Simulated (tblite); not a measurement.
## Run report: Si2NH7, geometry relaxation

System: Si2NH7, SMILES N[SiH2][SiH3].
Method: GFN2-xTB geometry optimisation, gas phase (tblite 0.8.0).

It belongs to a series of runs on one base structure; here: H replaced by NH2.

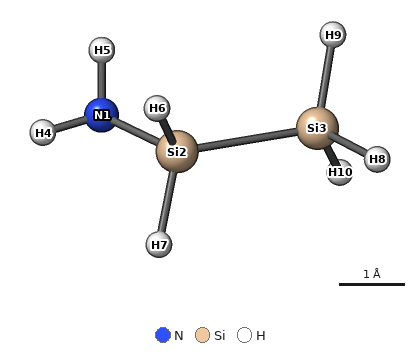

*The starting structure (ball-and-stick view, seen at a tilt; atoms are numbered from 1 in the order of the input).*

Bond lengths as drawn: H–N 1.01 Å, H–Si 1.48 to 1.49 Å, N–Si 1.71 Å and Si–Si 2.30 Å.

### Input file
```
{"job": {"kind": "relax", "xc": "GFN2-xTB", "basis": "xTB"}, "charge": 0, "multiplicity": 1}
N      1.692500     0.690300     0.470400
Si     0.540400    -0.523100     0.117300
Si    -1.657100     0.051800     0.503900
H      2.620900     0.323200     0.345000
H      1.600400     1.443800    -0.201600
H      0.766600    -0.852700    -1.302500
H      0.947100    -1.696300     0.934700
H     -2.567500    -1.053300     0.112100
H     -2.020000     1.247700    -0.311900
H     -1.914500     0.373200     1.938700
```

The first line tells a small driver script what to run in tblite; the rest is the geometry in Å.

Run on 1 CPU thread, shared host.

Run as:
```bash
OMP_NUM_THREADS=1 python <driver script> task.json out
```

### What the program printed
```
step      E/eV     max force
  0    -270.51333    1.360
  1    -270.54876    0.482
  2    -270.57078    0.437
  3    -270.58668    0.444
  4    -270.60715    0.510
  5    -270.62829    0.394
  6    -270.64826    0.403
  7    -270.66137    0.338
  8    -270.66925    0.220
  9    -270.67392    0.160
 10    -270.67671    0.146
 11    -270.67885    0.144
 12    -270.68060    0.129
 13    -270.68243    0.137
 14    -270.68409    0.120
 15    -270.68524    0.133
 16    -270.68599    0.088
 17    -270.68665    0.094
 18    -270.68755    0.129
 19    -270.68883    0.135
 20    -270.69008    0.105
 21    -270.69079    0.064
 22    -270.69114    0.063
 23    -270.69151    0.077
 24    -270.69224    0.132
 25    -270.69354    0.168
 26    -270.69519    0.142
 27    -270.69622    0.071
 28    -270.69661    0.040
 29    -270.69684    0.049
 30    -270.69712    0.065
 31    -270.69753    0.061
 32    -270.69792    0.053
 33    -270.69814    0.037
 34    -270.69825    0.023
 35    -270.69832    0.021
 36    -270.69840    0.025
 37    -270.69848    0.026
 38    -270.69854    0.022
 39    -270.69858    0.023
 40    -270.69864    0.026
 41    -270.69872    0.035
 42    -270.69881    0.030
 43    -270.69889    0.022
 44    -270.69893    0.017
 45    -270.69896    0.017
 46    -270.69900    0.022
 47    -270.69909    0.025
 48    -270.69919    0.029
 49    -270.69926    0.020
 50    -270.69929    0.014
 51    -270.69931    0.015
 52    -270.69934    0.016
 53    -270.69938    0.016
 54    -270.69941    0.011
 55    -270.69942    0.006
```

### Trajectory as extended XYZ (Å, eV, eV/Å), 11 of the 56 frames kept, from step=0 to step=55
```
10
Properties=species:S:1:pos:R:3:forces:R:3 step=0 energy=-270.51333
N     1.6925    0.6903    0.4704    0.3200   0.6330  -0.2290
Si    0.5404   -0.5231    0.1173   -0.7490  -1.1350  -0.0220
Si   -1.6571    0.0518    0.5039   -0.0560   0.2850   0.1250
H     2.6209    0.3232    0.3450    0.3890   0.1280   0.2290
H     1.6004    1.4438   -0.2016    0.1210   0.2600   0.3170
H     0.7666   -0.8527   -1.3025   -0.1420  -0.2980  -0.1020
H     0.9471   -1.6963    0.9347   -0.0050   0.2380  -0.2120
H    -2.5675   -1.0533    0.1121    0.1820   0.2950   0.1070
H    -2.0200    1.2477   -0.3119   -0.0410  -0.3230   0.2720
H    -1.9145    0.3732    1.9387   -0.0190  -0.0830  -0.4850
10
Properties=species:S:1:pos:R:3:forces:R:3 step=6 energy=-270.64826
N     1.6846    0.6604    0.3975    0.2320   0.3270   0.0420
Si    0.5239   -0.5783    0.0796    0.2190  -0.1300  -0.1190
Si   -1.6280    0.0715    0.5035    0.1020   0.0230  -0.0030
H     2.6577    0.3900    0.4130   -0.0740  -0.0530   0.0830
H     1.6288    1.5237   -0.1267   -0.1400  -0.0820   0.1250
H     0.7070   -0.9657   -1.3297   -0.1170  -0.2380  -0.1000
H     0.9697   -1.7006    0.9192    0.0130   0.0520  -0.0630
H    -2.5439   -0.9943    0.1345   -0.1640  -0.2230  -0.0820
H    -2.0534    1.2236   -0.2743   -0.0650   0.2420  -0.1250
H    -1.9376    0.3744    1.8896   -0.0070   0.0810   0.2420
10
Properties=species:S:1:pos:R:3:forces:R:3 step=11 energy=-270.67885
N     1.6951    0.6661    0.3842   -0.0850  -0.0770   0.0370
Si    0.5512   -0.5906    0.0450   -0.0900   0.1120  -0.0080
Si   -1.6168    0.0812    0.4999    0.0090  -0.0300  -0.0360
H     2.6685    0.4102    0.4543   -0.0570   0.0500  -0.0230
H     1.6134    1.5557   -0.0841   -0.0150  -0.0680   0.0410
H     0.6650   -1.0563   -1.3562    0.0020  -0.0520   0.0430
H     0.9885   -1.6984    0.9039    0.0500   0.0270  -0.0360
H    -2.5485   -0.9969    0.1332    0.0520   0.0250   0.0020
H    -2.0692    1.2463   -0.2733    0.0470   0.0040   0.0180
H    -1.9383    0.3873    1.8993    0.0860   0.0090  -0.0370
10
Properties=species:S:1:pos:R:3:forces:R:3 step=16 energy=-270.68599
N     1.6795    0.6607    0.3979   -0.0340   0.0220  -0.0090
Si    0.5390   -0.5860    0.0334    0.0340  -0.0810   0.0100
Si   -1.6159    0.0838    0.4915    0.0050   0.0230  -0.0050
H     2.6564    0.4206    0.4599   -0.0250  -0.0400   0.0000
H     1.5957    1.5512   -0.0634   -0.0530   0.0640  -0.0010
H     0.6536   -1.0957   -1.3512    0.0110   0.0240  -0.0080
H     1.0057   -1.6839    0.8849    0.0110  -0.0390   0.0320
H    -2.5393   -0.9981    0.1299   -0.0060   0.0110  -0.0050
H    -2.0578    1.2579   -0.2705    0.0110   0.0130  -0.0120
H    -1.9080    0.3943    1.8938    0.0460   0.0020  -0.0010
10
Properties=species:S:1:pos:R:3:forces:R:3 step=22 energy=-270.69114
N     1.6479    0.6633    0.3997    0.0150  -0.0140   0.0030
Si    0.5386   -0.6089    0.0327    0.0090  -0.0240  -0.0140
Si   -1.6053    0.0903    0.4798    0.0110  -0.0060   0.0110
H     2.6237    0.4193    0.4594    0.0220   0.0580  -0.0100
H     1.5549    1.5645   -0.0415   -0.0350  -0.0390   0.0130
H     0.6553   -1.1138   -1.3531    0.0300   0.0000  -0.0030
H     1.0273   -1.6969    0.8895   -0.0210   0.0040  -0.0100
H    -2.5351   -0.9873    0.1258   -0.0410   0.0220   0.0010
H    -2.0406    1.2728   -0.2745    0.0140  -0.0110  -0.0040
H    -1.8578    0.4014    1.8883   -0.0050   0.0090   0.0120
10
Properties=species:S:1:pos:R:3:forces:R:3 step=28 energy=-270.69661
N     1.6218    0.6484    0.4062   -0.0070   0.0140   0.0060
Si    0.5459   -0.6469    0.0228    0.0140   0.0190   0.0070
Si   -1.5884    0.0883    0.4761    0.0050  -0.0140  -0.0090
H     2.6125    0.4710    0.4480    0.0020  -0.0170  -0.0180
H     1.4638    1.5525   -0.0068   -0.0060   0.0390   0.0000
H     0.6915   -1.1364   -1.3665    0.0070  -0.0150   0.0290
H     1.0342   -1.7228    0.8930   -0.0160  -0.0220  -0.0290
H    -2.5688   -0.9452    0.1264   -0.0090  -0.0030   0.0310
H    -2.0010    1.2776   -0.2816    0.0340   0.0070   0.0090
H    -1.8027    0.4181    1.8887   -0.0230  -0.0070  -0.0260
10
Properties=species:S:1:pos:R:3:forces:R:3 step=33 energy=-270.69814
N     1.6172    0.6538    0.4092    0.0000   0.0020  -0.0080
Si    0.5503   -0.6487    0.0245   -0.0100  -0.0100   0.0010
Si   -1.5838    0.0832    0.4724   -0.0200   0.0070   0.0080
H     2.6092    0.4778    0.4363   -0.0170   0.0220  -0.0190
H     1.4459    1.5593    0.0014    0.0250  -0.0140   0.0240
H     0.7037   -1.1444   -1.3597    0.0040  -0.0040  -0.0150
H     1.0288   -1.7368    0.8838    0.0090  -0.0030   0.0080
H    -2.5807   -0.9389    0.1379    0.0060  -0.0080  -0.0020
H    -1.9792    1.2803   -0.2807    0.0150   0.0060  -0.0150
H    -1.8025    0.4191    1.8811   -0.0110   0.0010   0.0180
10
Properties=species:S:1:pos:R:3:forces:R:3 step=38 energy=-270.69854
N     1.6129    0.6524    0.4093    0.0050  -0.0040  -0.0030
Si    0.5493   -0.6535    0.0240   -0.0050   0.0090   0.0010
Si   -1.5851    0.0836    0.4735    0.0130  -0.0010   0.0030
H     2.6061    0.4851    0.4278    0.0090  -0.0180  -0.0060
H     1.4395    1.5610    0.0108   -0.0200   0.0060   0.0080
H     0.7093   -1.1485   -1.3608   -0.0060   0.0030   0.0010
H     1.0303   -1.7416    0.8831    0.0040   0.0090   0.0020
H    -2.5840   -0.9373    0.1404    0.0060   0.0040  -0.0040
H    -1.9671    1.2828   -0.2849    0.0040  -0.0090  -0.0010
H    -1.8024    0.4207    1.8831   -0.0100   0.0030  -0.0020
10
Properties=species:S:1:pos:R:3:forces:R:3 step=44 energy=-270.69893
N     1.6133    0.6498    0.4060   -0.0010  -0.0030   0.0140
Si    0.5485   -0.6547    0.0240    0.0090  -0.0060   0.0040
Si   -1.5828    0.0838    0.4775   -0.0020  -0.0020  -0.0050
H     2.6066    0.4829    0.4139    0.0050   0.0090  -0.0140
H     1.4289    1.5642    0.0268    0.0050   0.0030   0.0020
H     0.7081   -1.1505   -1.3607   -0.0120   0.0020   0.0020
H     1.0343   -1.7394    0.8839    0.0020  -0.0070   0.0040
H    -2.5814   -0.9352    0.1401   -0.0020  -0.0030  -0.0050
H    -1.9542    1.2801   -0.2899   -0.0070   0.0030   0.0040
H    -1.8125    0.4238    1.8846    0.0020   0.0050  -0.0080
10
Properties=species:S:1:pos:R:3:forces:R:3 step=50 energy=-270.69929
N     1.6162    0.6476    0.4122    0.0060  -0.0020  -0.0130
Si    0.5511   -0.6574    0.0298   -0.0050   0.0030   0.0080
Si   -1.5811    0.0820    0.4773   -0.0060   0.0050  -0.0020
H     2.6102    0.4853    0.3884    0.0070   0.0000   0.0010
H     1.4207    1.5650    0.0452   -0.0050   0.0000   0.0060
H     0.6988   -1.1489   -1.3581    0.0040  -0.0010   0.0110
H     1.0399   -1.7423    0.8881    0.0000  -0.0050  -0.0060
H    -2.5799   -0.9354    0.1352    0.0010  -0.0010  -0.0020
H    -1.9466    1.2788   -0.2920   -0.0080   0.0040  -0.0060
H    -1.8204    0.4300    1.8803    0.0050  -0.0040   0.0030
10
Properties=species:S:1:pos:R:3:forces:R:3 step=55 energy=-270.69942
N     1.6192    0.6459    0.4098    0.0000   0.0020   0.0030
Si    0.5510   -0.6577    0.0336    0.0020   0.0010  -0.0030
Si   -1.5820    0.0835    0.4761    0.0010   0.0020   0.0010
H     2.6138    0.4873    0.3809   -0.0030   0.0000  -0.0050
H     1.4171    1.5661    0.0538    0.0030  -0.0010   0.0020
H     0.6960   -1.1502   -1.3537    0.0030  -0.0030   0.0000
H     1.0419   -1.7453    0.8875   -0.0040   0.0010   0.0020
H    -2.5790   -0.9355    0.1327    0.0020   0.0030   0.0000
H    -1.9482    1.2799   -0.2941   -0.0040  -0.0020  -0.0010
H    -1.8208    0.4306    1.8795    0.0010  -0.0020   0.0010
```

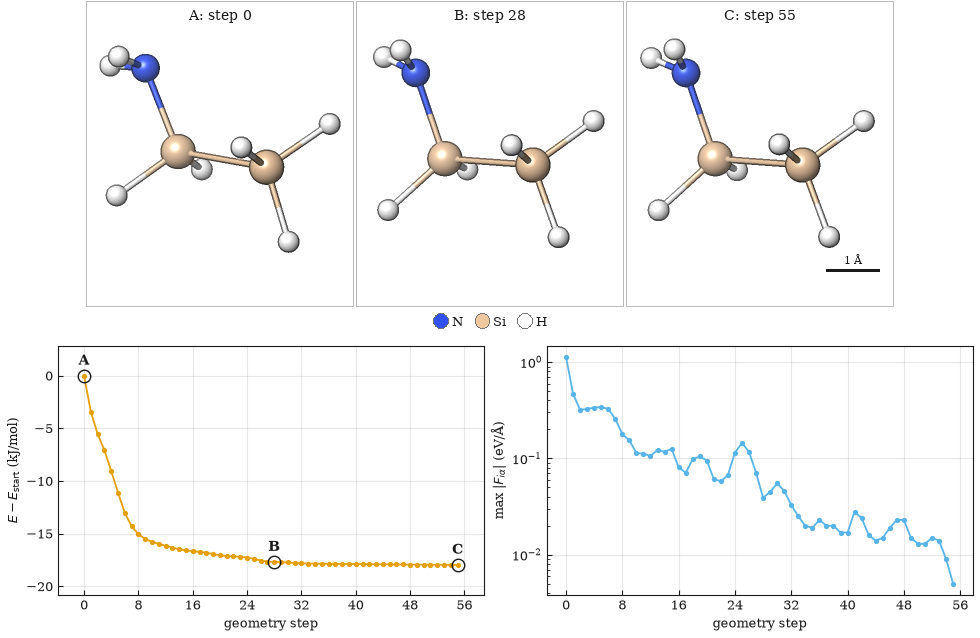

*Frames of the relaxation (ball-and-stick view, seen at a tilt) above the curves, on which the letters mark them (steps are counted from 0).*

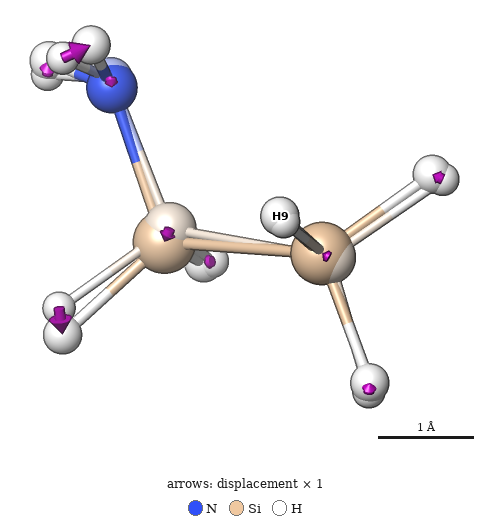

*Start (faint) and end (solid) with the displacements as pink arrows, at true length (ball-and-stick view, seen at a tilt). The two geometries are laid on each other by the best rigid fit.*

Over 55 geometry steps the energy falls by 18.0 kJ/mol. Largest force component: 1.1 eV/Å at the start, 0.005 eV/Å at the end. The largest move after the best rigid fit is that of H5, 0.34 Å. Largest moves by element: H 0.34 Å, Si 0.16 Å, N 0.10 Å. Among the contacts that change: Si2–H7 1.487 → 1.467 Å, Si3–H8 1.484 → 1.466 Å, N1–Si2 1.710 → 1.727 Å, Si2–H6 1.475 → 1.479 Å. Among the angles that change: Si2–N1–H5 109.2° → 119.2°, Si2–N1–H4 109.7° → 119.0°, N1–Si2–Si3 115.5° → 106.8°. (Atoms are counted from 1 in the order of the input.)

### Key numbers

```json
{"quantity": "outcome", "value": "converged"}
{"quantity": "total energy", "value": "−270.6994 eV"}
{"quantity": "peak memory", "value": "0.17 GiB"}
```

The GFN2-xTB geometry optimisation behind this (10 atoms in its input) took 0.21 s (wall time) on one thread of Arm Neoverse V1. The machine was shared, so the time is rough.
